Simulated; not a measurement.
# Ta3Be2: one candidate structure

Aim: relax Ta3Be2 from this start, A-type sesquioxide type (P-3m1, No. 164), and see where it ends.

Method: DFT PBE, scalar-relativistic, plane waves, PAW.

### Step 1. The starting structure

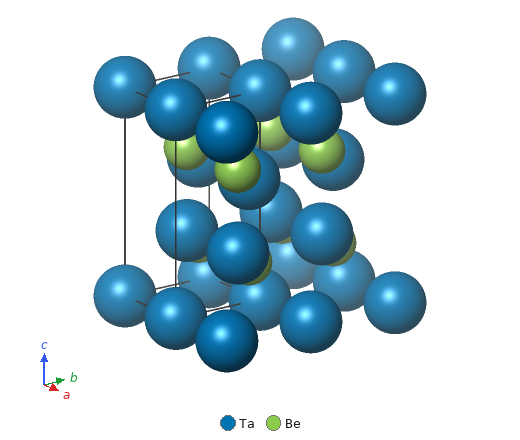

Start, viewed slightly off an axis; tantalum blue, beryllium green. 2×2×1 cells are drawn. Atoms on the faces are drawn again on the opposite ones.

Structure file:

```
CELL_PARAMETERS angstrom
3.72857 0.00000 0.00000
-1.86429 3.22904 0.00000
0.00000 0.00000 5.80105
ATOMIC_POSITIONS crystal
Ta 0.00000 0.00000 0.00000
Ta 0.33333 0.66667 0.64500
Ta 0.66667 0.33333 0.35500
Be 0.33333 0.66667 0.24500
Be 0.66667 0.33333 0.75500
```

### Step 2. A first look at the start

The input, input.yaml:

```yaml
crystal:
  lattice:
    - [3.7285710138, 0.0, 0.0]
    - [-1.8642855069, 3.2290372178, 0.0]
    - [0.0, 0.0, 5.8010508413]
  atoms:
    - { symbol: Ta, position: [0.0, 0.0, 0.0] }
    - { symbol: Ta, position: [0.3333333333, 0.6666666667, 0.645] }
    - { symbol: Ta, position: [0.6666666667, 0.3333333333, 0.355] }
    - { symbol: Be, position: [0.3333333333, 0.6666666667, 0.245] }
    - { symbol: Be, position: [0.6666666667, 0.3333333333, 0.755] }
basis:
  ecutwfc: 420
kpoints:
  mp_grid: { grid: [6, 6, 4] }
hamiltonian:
  xc: pbe
scf:
  occupations: { method: gaussian, width: 0.1 }
  lower_state_search: "off"
output:
  forces: true
  stress: true
  eigenvalues: true
```

Run with:

```console
dft run input.yaml --threads 1 --pin off --max-ram 2560MiB --backend cpu --events-out ev --progress --plain --runs-dir out
```

Standard output, shortened:

```text
[...]
SCF converged after 7 iterations
Free energy (F): -29979.159879 eV
[...]
E sigma→0 (E₀):  -29979.150368 eV
Entropy (-TS):   -0.019020 eV (-3.804 meV/atom)
Fermi energy:    16.136394 eV
[...]
--- Forces (eV/Å), atoms counted from 1 ---
  atom   1  Ta     0.00000000     0.00000000     0.00000000
  atom   2  Ta     0.00000000     0.00000000     1.95783174
  atom   3  Ta     0.00000000    -0.00000000    -1.95783174
  atom   4  Be     0.00000000    -0.00000000    -3.53099800
  atom   5  Be     0.00000000     0.00000000     3.53099800
[...]
--- Stress (GPa, compression-positive) ---
       19.554908       0.000000       0.000000
        0.000000      19.554908      -0.000000
        0.000000      -0.000000      25.854351
  P = ⅓ Tr σ = 21.6547 GPa (216.547 kbar)
--- Band table (eV; the first three rows and the last of 24) ---
  k-point 0: bands = ["-51.6050", "-51.0326", "-50.8975", "-18.1706", "-18.0872", "-18.0872", "-17.8550", "-17.8352", "-17.8352", "-17.3890", "-17.3890", "-17.2191", "7.5810", "11.2755", "11.7485", "13.4380", "13.4380", "13.6302", "13.6302", "14.4794", "14.4794", "15.9094", "17.5201", [...]
[...]
```

Wall time 2.7 s (1 thread of Arm Neoverse V1, shared host); peak memory 0.33 GiB.

The probe gives pressure 21.7 GPa, largest force 3.53 eV/Å, gap on this mesh none (metal). Stress or forces are large, so a loose relaxation on a coarse mesh comes first.

### Step 3. A loose first relaxation

Edit input.yaml of step 2 so:

```diff
@@ -24 +24,6 @@
   eigenvalues: true
+relax:
+  adjacent_minimum: "off"
+  f_tol: 0.04
+  max_steps: 70
+  cell: { stress_tol: 0.4 }
```

Run with:

```console
dft run input.yaml --threads 1 --pin off --max-ram 2560MiB --backend cpu --events-out ev --progress --plain --runs-dir out
```

Standard output:

```text
Warning: RAYON_NUM_THREADS=1 ignored (pool sized by the plan → 1); use --threads N
Engine: dft, aarch64-unknown-linux-gnu
Pseudopotentials: kind: paw
Pseudopotential: Ta, paw, valence charge 13, recommended cutoff 420 eV (normal), Ta.paw
Pseudopotential: Be, paw, valence charge 2, recommended cutoff 420 eV (normal), Be.paw
Functional definition: PBE
  parameter kappa = 0.804
  parameter beta = 0.06672455060314922
  exchange = pbe_x(kappa = kappa, mu = beta*pi^2/3)
  correlation = pbe_c(beta = beta)
Crystal: 5 atoms, lattice volume = 69.843 Å³
Basis set: ecut = 420 eV, 1387 PW (Γ), exchange–correlation on 50×50×80 points (8 copies of the dense FFT grid, shifted against one another)
Bands: 27, of which v1, the nominal top of the filled ones, is band 22 counted from 1 (21 counted from 0)
Symmetry: 12 space group operations
Space group: P-3m1 (ITA 164), of the structure as read, at distance tolerance 4.1e-5 Å
k-points: 24 of 144
Non-local potential: Ta, projectors of the file, l = 0: 3, l = 1: 2, l = 2: 2, l = 3: 1
Non-local potential: Be, projectors of the file, l = 0: 2, l = 1: 2, l = 2: 1
PAW form: soft (Blöchl's): semilocal exchange-correlation on the pseudo side does not see the compensation charge
PAW one-centre angular grid: Ta, 590 points (default); XC on 64 Gauss nodes
PAW one-centre angular grid: Be, 110 points (default); XC on 64 Gauss nodes
Initial density: superposition of atomic densities (neutral atoms: chi_scale 0, normalization atom), corrected by the library's trained network
Initial wavefunctions: pseudopotential atomic-orbital guess
Functional: x = pbe(κ = 0.804, μ = 0.2195149727645171), c = pbe(β = 0.06672455060314922)
SCF iter   1: F=—  HF=-29979.161905 eV  |F-HF|=—  |Δ(HF+E_count)|=         —  Δρ=4.82e-3  dr2=2.00e-2  ethr=1.77e-3  ⟨swp⟩=5.9  Hψ=2890  notcnv=0
preconditioner: auto → Kerker (q_TF=auto, 2.516 Å⁻¹)  [metal: Δε(μ)=0.035 eV  Ē_g=4.636 eV  σ=0.100 eV  W_gap=0.20  n_scr=22 (ndim 8)  ℏωp=19.4 eV  f_vac=0.000  D(μ)=3.69/eV (n_scr^D=34)]
SCF iter   2: F=—  HF=-29979.160760 eV  |F-HF|=—  |Δ(HF+E_count)|=   1.14e-3  Δρ=2.82e-3  dr2=5.36e-3  ethr=4.65e-5  ⟨swp⟩=1.2  Hψ=845  notcnv=0
SCF iter   3: F=—  HF=-29979.159892 eV  |F-HF|=—  |Δ(HF+E_count)|=   8.68e-4  Δρ=6.82e-4  dr2=5.42e-4  ethr=1.25e-5  ⟨swp⟩=2.0  Hψ=840  notcnv=0
SCF iter   4: F=—  HF=-29979.159805 eV  |F-HF|=—  |Δ(HF+E_count)|=   8.73e-5  Δρ=2.17e-4  dr2=5.17e-5  ethr=1.26e-6  ⟨swp⟩=2.2  Hψ=789  notcnv=0
SCF iter   5: F=—  HF=-29979.159879 eV  |F-HF|=—  |Δ(HF+E_count)|=   7.42e-5  Δρ=4.61e-5  dr2=2.75e-6  ethr=1.20e-7  ⟨swp⟩=2.0  Hψ=855  notcnv=0
SCF iter   6: F=—  HF=-29979.159879 eV  |F-HF|=—  |Δ(HF+E_count)|=   1.64e-7  Δρ=1.64e-5  dr2=2.72e-7  ethr=6.40e-9  ⟨swp⟩=2.0  Hψ=798  notcnv=0
SCF iter   7: F=-29979.159879 eV  HF=-29979.159879 eV  |F-HF|=5.29e-9  |Δ(HF+E_count)|=   1.18e-8  Δρ=3.05e-6  dr2=9.49e-9  ethr=2.33e-10  ⟨swp⟩=6.7  Hψ=2328  notcnv=0
SCF 1 converged in 7 iterations: F = -29979.159879 eV  dr2 = 9.49e-9
relax step   1: F+E_penalty+E_count = -29979.15987860 eV  Δ(F+E_penalty+E_count) = +0.000e0 eV  max|allowed force component| = 3.531e0 eV/Å  Δτ_max = 0.0000 Å  P = +21.655 GPa  Ω = 69.843 Å³  (7 SCF iters, dr2 threshold 1.00e-7 eV, accepted)
Crystal: 5 atoms, lattice volume = 76.091 Å³
Basis set: ecut = 420 eV, 1495 PW (Γ), exchange–correlation on 50×50×80 points (8 copies of the dense FFT grid, shifted against one another)
Initial density: handed on by an earlier stage of this run
Initial wavefunctions: those handed on with the density
SCF iter   1: F=—  HF=-29981.056023 eV  |F-HF|=—  |Δ(HF+E_count)|=         —  Δρ=3.33e-2  dr2=4.36e0  ethr=3.10e-3  ⟨swp⟩=7.7  Hψ=3331  notcnv=0
preconditioner: auto → Kerker (q_TF=auto, 2.481 Å⁻¹)  [metal: Δε(μ)=0.047 eV  Ē_g=4.360 eV  σ=0.100 eV  W_gap=0.26  n_scr=22 (ndim 8)  ℏωp=18.6 eV  f_vac=0.000  D(μ)=5.20/eV (n_scr^D=54)]
SCF iter   2: F=—  HF=-29980.592634 eV  |F-HF|=—  |Δ(HF+E_count)|=   4.63e-1  Δρ=1.29e-2  dr2=4.26e-1  ethr=3.10e-3  ⟨swp⟩=2.5  Hψ=1001  notcnv=0  defer=18
SCF iter   3: F=—  HF=-29980.515167 eV  |F-HF|=—  |Δ(HF+E_count)|=   7.75e-2  Δρ=6.16e-3  dr2=1.00e-1  ethr=9.92e-4  ⟨swp⟩=2.0  Hψ=692  notcnv=0  defer=18
SCF iter   4: F=—  HF=-29980.491645 eV  |F-HF|=—  |Δ(HF+E_count)|=   2.35e-2  Δρ=1.12e-3  dr2=1.60e-3  ethr=2.34e-4  ⟨swp⟩=2.0  Hψ=839  notcnv=0  defer=18
SCF iter   5: F=—  HF=-29980.491261 eV  |F-HF|=—  |Δ(HF+E_count)|=   3.85e-4  Δρ=3.21e-4  dr2=1.73e-4  ethr=3.73e-6  ⟨swp⟩=2.0  Hψ=907  notcnv=0  defer=18
SCF iter   6: F=—  HF=-29980.491236 eV  |F-HF|=—  |Δ(HF+E_count)|=   2.45e-5  Δρ=4.73e-5  dr2=2.21e-6  ethr=4.03e-7  ⟨swp⟩=2.0  Hψ=795  notcnv=0  defer=18
SCF iter   7: F=-29980.491235 eV  HF=-29980.491235 eV  |F-HF|=1.52e-8  |Δ(HF+E_count)|=   7.44e-7  Δρ=9.10e-6  dr2=6.50e-8  ethr=1.16e-9  ⟨swp⟩=9.2  Hψ=3040  notcnv=0
SCF 2 converged in 7 iterations: F = -29980.491235 eV  dr2 = 6.50e-8
relax step   2: F+E_penalty+E_count = -29980.49123524 eV  Δ(F+E_penalty+E_count) = -1.331e0 eV  max|allowed force component| = 1.190e0 eV/Å  Δτ_max = 0.1949 Å  P = +1.002 GPa  Ω = 76.091 Å³  energy of the carried Pulay correction = -2.104e-3 eV  (7 SCF iters, dr2 threshold 5.00e-7 eV, accepted)
Crystal: 5 atoms, lattice volume = 76.009 Å³
Basis set: ecut = 420 eV, 1519 PW (Γ), exchange–correlation on 50×50×80 points (8 copies of the dense FFT grid, shifted against one another)
iter 1 solved again at ethr=4.71e-4 eV; its pass at ethr=3.10e-3 eV (dr2=2.03e-1 eV) is discarded
SCF iter   1: F=—  HF=-29980.770626 eV  |F-HF|=—  |Δ(HF+E_count)|=         —  Δρ=8.25e-3  dr2=2.04e-1  ethr=4.71e-4  ⟨swp⟩=1.0  Hψ=3631  notcnv=0
preconditioner: auto → Kerker (q_TF=auto, 2.481 Å⁻¹)  [metal: Δε(μ)=0.023 eV  Ē_g=4.379 eV  σ=0.100 eV  W_gap=0.13  n_scr=22 (ndim 8)  ℏωp=18.6 eV  f_vac=0.000  D(μ)=5.53/eV (n_scr^D=54)]
SCF iter   2: F=—  HF=-29980.747711 eV  |F-HF|=—  |Δ(HF+E_count)|=   2.29e-2  Δρ=4.64e-3  dr2=3.94e-2  ethr=4.71e-4  ⟨swp⟩=1.2  Hψ=655  notcnv=0
SCF iter   3: F=—  HF=-29980.738909 eV  |F-HF|=—  |Δ(HF+E_count)|=   8.80e-3  Δρ=1.69e-3  dr2=8.71e-3  ethr=9.16e-5  ⟨swp⟩=2.1  Hψ=807  notcnv=0
SCF iter   4: F=—  HF=-29980.737087 eV  |F-HF|=—  |Δ(HF+E_count)|=   1.82e-3  Δρ=3.37e-4  dr2=9.03e-5  ethr=2.02e-5  ⟨swp⟩=2.0  Hψ=847  notcnv=0
SCF iter   5: F=—  HF=-29980.737114 eV  |F-HF|=—  |Δ(HF+E_count)|=   2.62e-5  Δρ=5.99e-5  dr2=3.78e-6  ethr=2.10e-7  ⟨swp⟩=2.0  Hψ=880  notcnv=0
SCF iter   6: F=-29980.737113 eV  HF=-29980.737113 eV  |F-HF|=3.89e-8  |Δ(HF+E_count)|=   6.00e-7  Δρ=9.16e-6  dr2=7.59e-8  ethr=1.16e-9  ⟨swp⟩=7.0  Hψ=2937  notcnv=0
SCF 3 converged in 6 iterations: F = -29980.737113 eV  dr2 = 7.59e-8
relax step   3: F+E_penalty+E_count = -29980.73711287 eV  Δ(F+E_penalty+E_count) = -2.459e-1 eV  max|allowed force component| = 5.209e-1 eV/Å  Δτ_max = 0.1219 Å  P = -0.465 GPa  Ω = 76.009 Å³  energy of the carried Pulay correction = -2.078e-3 eV  (6 SCF iters, dr2 threshold 5.00e-7 eV, accepted)
[... 12 lines left out ...]
relax step   4: F+E_penalty+E_count = -29980.82211587 eV  Δ(F+E_penalty+E_count) = -8.500e-2 eV  max|allowed force component| = 7.727e-2 eV/Å  Δτ_max = 0.1110 Å  P = +1.081 GPa  Ω = 75.009 Å³  energy of the carried Pulay correction = -1.753e-3 eV  (6 SCF iters, dr2 threshold 5.00e-7 eV, accepted)
[... 10 lines left out ...]
relax step   5: F+E_penalty+E_count = -29980.83886584 eV  Δ(F+E_penalty+E_count) = -1.675e-2 eV  max|allowed force component| = 9.752e-2 eV/Å  Δτ_max = 0.0138 Å  P = +0.467 GPa  Ω = 75.323 Å³  energy of the carried Pulay correction = -1.855e-3 eV  (5 SCF iters, dr2 threshold 5.00e-7 eV, accepted)
[... 11 lines left out ...]
relax step   6: F+E_penalty+E_count = -29980.87826466 eV  Δ(F+E_penalty+E_count) = -3.940e-2 eV  max|allowed force component| = 1.409e-1 eV/Å  Δτ_max = 0.0116 Å  P = -0.348 GPa  Ω = 75.839 Å³  energy of the carried Pulay correction = -2.023e-3 eV  (6 SCF iters, dr2 threshold 5.00e-7 eV, accepted)
[... 11 lines left out ...]
relax step   7: F+E_penalty+E_count = -29980.88393398 eV  Δ(F+E_penalty+E_count) = -5.669e-3 eV  max|allowed force component| = 1.440e-1 eV/Å  Δτ_max = 0.0142 Å  P = +0.259 GPa  Ω = 75.572 Å³  energy of the carried Pulay correction = -1.936e-3 eV  (6 SCF iters, dr2 threshold 5.00e-7 eV, accepted)
[... 12 lines left out ...]
relax step   8: F+E_penalty+E_count = -29980.87717185 eV  Δ(F+E_penalty+E_count) = +6.762e-3 eV  max|allowed force component| = 2.021e-1 eV/Å  Δτ_max = 0.0183 Å  P = +1.428 GPa  Ω = 75.128 Å³  energy of the carried Pulay correction = -1.792e-3 eV  (6 SCF iters, dr2 threshold 5.00e-7 eV, rejected (line search))
[... 11 lines left out ...]
relax step   9: F+E_penalty+E_count = -29980.88943930 eV  Δ(F+E_penalty+E_count) = -5.505e-3 eV  max|allowed force component| = 2.690e-2 eV/Å  Δτ_max = 0.0090 Å  P = -0.089 GPa  Ω = 75.782 Å³  energy of the carried Pulay correction = -2.004e-3 eV  (7 SCF iters, accepted)
Basis set: ecut = 420 eV, 1457 PW (Γ), exchange–correlation on 60×60×72 points (8 copies of the dense FFT grid, shifted against one another)
Initial wavefunctions: pseudopotential atomic-orbital guess (no wavefunctions were taken with the density)
iter 1 solved again at ethr=1.58e-7 eV; its pass at ethr=3.10e-3 eV (dr2=6.80e-5 eV) is discarded
SCF iter   1: F=—  HF=-29980.895893 eV  |F-HF|=—  |Δ(HF+E_count)|=         —  Δρ=6.12e-4  dr2=1.66e-5  ethr=1.58e-7  ⟨swp⟩=3.0  Hψ=4602  notcnv=0
preconditioner: auto → Kerker (q_TF=auto, 2.482 Å⁻¹)  [metal: Δε(μ)=0.006 eV  Ē_g=4.361 eV  σ=0.100 eV  W_gap=0.03  n_scr=22 (ndim 8)  ℏωp=18.6 eV  f_vac=0.000  D(μ)=4.74/eV (n_scr^D=52)]
SCF iter   2: F=—  HF=-29980.896231 eV  |F-HF|=—  |Δ(HF+E_count)|=   3.38e-4  Δρ=3.15e-4  dr2=4.53e-6  ethr=3.87e-8  ⟨swp⟩=1.0  Hψ=648  notcnv=0
SCF iter   3: F=—  HF=-29980.896329 eV  |F-HF|=—  |Δ(HF+E_count)|=   9.79e-5  Δρ=6.77e-6  dr2=1.28e-8  ethr=1.05e-8  ⟨swp⟩=2.7  Hψ=1253  notcnv=0
SCF iter   4: F=—  HF=-29980.896333 eV  |F-HF|=—  |Δ(HF+E_count)|=   4.21e-6  Δρ=1.55e-6  dr2=2.17e-9  ethr=7.44e-12  ⟨swp⟩=5.7  Hψ=2357  notcnv=0
SCF iter   5: F=-29980.896333 eV  HF=-29980.896333 eV  |F-HF|=5.31e-10  |Δ(HF+E_count)|=  5.09e-11  Δρ=5.52e-7  dr2=6.26e-10  ethr=5.05e-12  ⟨swp⟩=3.0  Hψ=2140  notcnv=0
SCF 10 converged in 5 iterations: F = -29980.896333 eV  dr2 = 6.26e-10
relax step  10: F+E_penalty+E_count = -29980.89633345 eV  Δ(F+E_penalty+E_count) = -6.894e-3 eV  max|allowed force component| = 2.724e-2 eV/Å  Δτ_max = 0.0000 Å  P = -0.037 GPa  Ω = 75.782 Å³  stress off target by 2.57e-1 GPa  SCF on the basis re-selected at this cell (its energy is not comparable with the rows above)  (5 SCF iters)
basis re-selected at this cell: Δ(F+E_penalty+E_count) = -6.894e-3 eV, ΔP = +0.052 GPa vs the last step (what re-selecting the basis moved, of the pressure what is left beyond the Pulay correction that the steps carried, after the strain that the cell walked since its last selection, with what the two solves' SCF thresholds leave and, on support functions, any second-order correction that the steps lacked; it is no measure of the basis error at this ecutwfc). The dense FFT grid was sized anew with the basis: this SCF ran on 30×30×36 points, the steps before it on 25×25×40, so part of this shift can come from that change (see relax.cell in the input reference). This SCF's stress stands 2.57e-1 GPa from its target on what of the cell is left free (relax.cell.stress_tol is 4.00e-1 GPa) and its largest allowed force component is 2.72e-2 eV/Å (relax.f_tol is 4.00e-2 eV/Å): within both
SCF converged after 5 iterations
Free energy (F): -29980.896333 eV
Harris-Foulkes:  -29980.896333 eV  (|F-HF|=5.31e-10)
Internal energy: -29980.872617 eV  (E = F + TS)
E sigma→0 (E₀):  -29980.884475 eV
Entropy (-TS):   -0.023716 eV (-4.743 meV/atom)
Fermi energy:    14.875719 eV
--- Per-component energies (eV) ---
  E_band       = -434.641493
  E_kinetic    = 1135.711374
  E_local      = -2137.713236  (includes V_loc(G=0)·N_el)
  E_nonlocal   = 53.716443
  E_hartree    = 753.051337
  E_xc         = -692.919947
  E_vxc        = -651.001873  (∫ρ·V_xc dr)
  E_paw        = -25308.867730  (= ΣΔE_a)
  E_vpaw       = -341.457682  (= ΣTr[D̂ρ^β])
  E_aug_tail   = 0.000408  (compensation charges beyond the density's cutoff)
  E_ewald      = -3783.851266
  E_smearing   = -0.023716  (= −TS)
  E_closure    = 0.000000  (closes the sum)
  Σ components = -29980.896333   (vs F -29980.896333, Δ=0.00e0)
--- Forces (eV/Å), atoms counted from 1 ---
  atom   1  Ta    -0.00000000     0.00000000     0.00000000
  atom   2  Ta     0.00000000     0.00000000     0.00621786
  atom   3  Ta    -0.00000000    -0.00000000    -0.00621786
  atom   4  Be     0.00000000     0.00000000     0.02723914
  atom   5  Be    -0.00000000    -0.00000000    -0.02723914
  max |Σ_I F_I| component: 2.62e-31 eV/Å
--- Stress (GPa, compression-positive) ---
        0.073149       0.000000      -0.000000
        0.000000       0.073149      -0.000000
       -0.000000      -0.000000      -0.257476
  P = ⅓ Tr σ = -0.0371 GPa (-0.371 kbar)
--- Band table (eV; the first three rows and the last of 24) ---
  k-point 0: bands = ["-52.9473", "-52.7245", "-52.6553", "-19.5510", "-19.5071", "-19.5071", "-19.3791", "-19.3791", "-19.3739", "-19.0154", "-19.0092", "-19.0092", "6.2922", "10.9116", "10.9643", "11.9048", "11.9048", "12.4451", "12.4451", "13.1432", "13.1432", "16.5344", "17.1117", "17.3543", "17.3543", "17.3963", "17.3963"]
  k-point 1: bands = ["-52.9467", "-52.7270", "-52.6534", "-19.5731", "-19.5400", "-19.5400", "-19.3233", "-19.3233", "-19.3170", "-19.0512", "-19.0322", "-19.0322", "6.7237", "9.8590", "11.1624", "11.4130", "11.4130", "12.6994", "12.6994", "13.7798", "13.7798", "15.7091", "16.0123", "16.0123", "17.9840", "18.4132", "18.4132"]
  k-point 2: bands = ["-52.9460", "-52.7294", "-52.6517", "-19.5892", "-19.5620", "-19.5620", "-19.2717", "-19.2717", "-19.2472", "-19.1058", "-19.0621", "-19.0621", "7.5832", "8.5809", "11.1206", "11.1206", "11.1879", "13.2494", "13.2494", "13.5784", "13.5784", "16.1381", "16.7330", "16.7330", "16.7641", "16.9099", "16.9099"]
  k-point 23: bands = ["-52.9418", "-52.6920", "-52.6920", "-19.6864", "-19.6832", "-19.6832", "-19.2428", "-19.2428", "-19.2402", "-19.0166", "-19.0161", "-19.0161", "10.6630", "10.6630", "10.7439", "11.0856", "11.0856", "13.0193", "13.8174", "13.8174", "14.4138", "14.4433", "14.4433", "14.9821", "16.6282", "17.2632", "17.2632"]
--- Relaxed structure (9 steps of the walk, 8 accepted, 1 SCFs on fresh bases) ---
  F+E_penalty+E_count = -29980.89633345 eV   max|allowed force component| = 2.724e-2 eV/Å   (the final SCF, on the basis selected at the relaxed cell)
  cell:  # Å, volume = 75.7821 Å³
    - [4.111589637476688, -9.299813775799604e-33, -8.369832398219644e-33]
    - [-2.055794818738344, 3.5607410759916616, -5.947625159757253e-19]
    - [-1.1575199684398527e-32, -1.0685066045922142e-18, 5.176263323435737]
  atoms:
    - { symbol: Ta, position: [4.620223878868753e-34, 1.8390261847994202e-35, -4.784577204189606e-19] }
    - { symbol: Ta, position: [0.33333333333333337, 0.6666666666666667, 0.6547149723248487] }
    - { symbol: Ta, position: [0.6666666666666665, 0.33333333333333337, 0.34528502767515146] }
    - { symbol: Be, position: [0.33333333333333337, 0.6666666666666667, 0.16615953745184944] }
    - { symbol: Be, position: [0.6666666666666665, 0.33333333333333337, 0.8338404625481507] }
```

Wall time 30 s (1 thread of Arm Neoverse V1, shared host); peak memory 0.35 GiB.

Relaxation path:

| step | energy from step 1 (eV/cell) | largest force component (eV/Å) | pressure (GPa) | volume (Å³) |
| --- | --- | --- | --- | --- |
| 1 | 0.0000 | 3.5310 | 21.65 | 69.84 |
| 2 | -1.3314 | 1.1904 | 1.00 | 76.09 |
| 3 | -1.5772 | 0.5209 | -0.46 | 76.01 |
| 4 | -1.6622 | 0.0773 | 1.08 | 75.01 |
| 5 | -1.6790 | 0.0975 | 0.47 | 75.32 |
| 6 | -1.7184 | 0.1409 | -0.35 | 75.84 |
| 7 | -1.7241 | 0.1440 | 0.26 | 75.57 |
| 8 | -1.7173 | 0.2021 | 1.43 | 75.13 |
| 9 | -1.7296 | 0.0269 | -0.09 | 75.78 |
| 10 | -1.7365 | 0.0272 | -0.04 | 75.78 |

Step 1 is the start. Step 10 repeats the geometry before it on a plane-wave basis chosen anew for that cell, so its energy need not be comparable with the rows above. Step 8 was tried and not accepted.

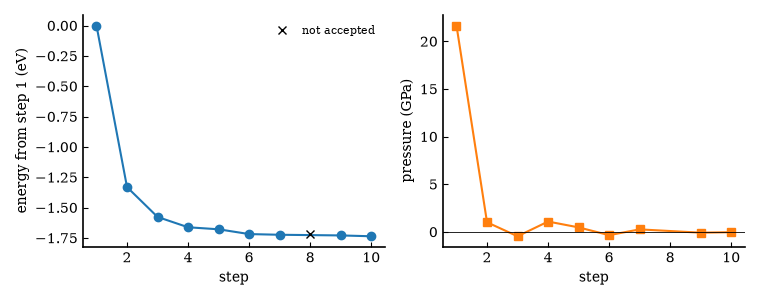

Energy and pressure along the relaxation.

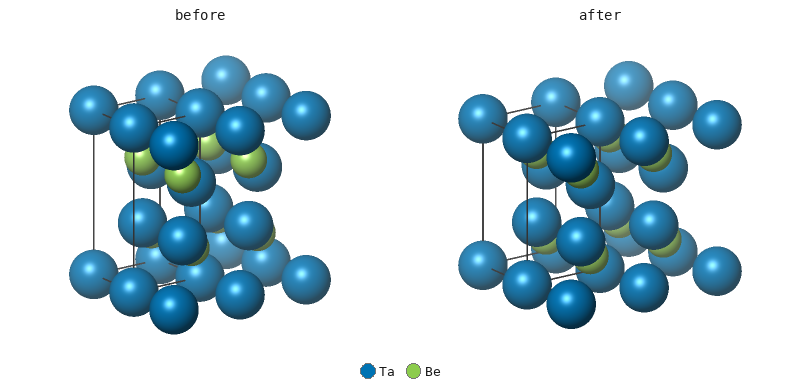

Before and after, at one scale.

|  | before | after | change |
| --- | --- | --- | --- |
| a (Å) | 3.729 | 4.112 | +10.3 % |
| b (Å) | 3.729 | 4.112 | +10.3 % |
| c (Å) | 5.801 | 5.176 | -10.8 % |
| volume (Å³/atom) | 13.97 | 15.16 | +8.5 % |
| shortest distance (Å) | 2.245 | 2.525 | +12.5 % |
| space group (0.01 Å) | P-3m1 | P-3m1 | same |

The run keeps the 12 symmetry operations of the start, so it could not have lowered the symmetry.

(Continued in part 2 of 3.)
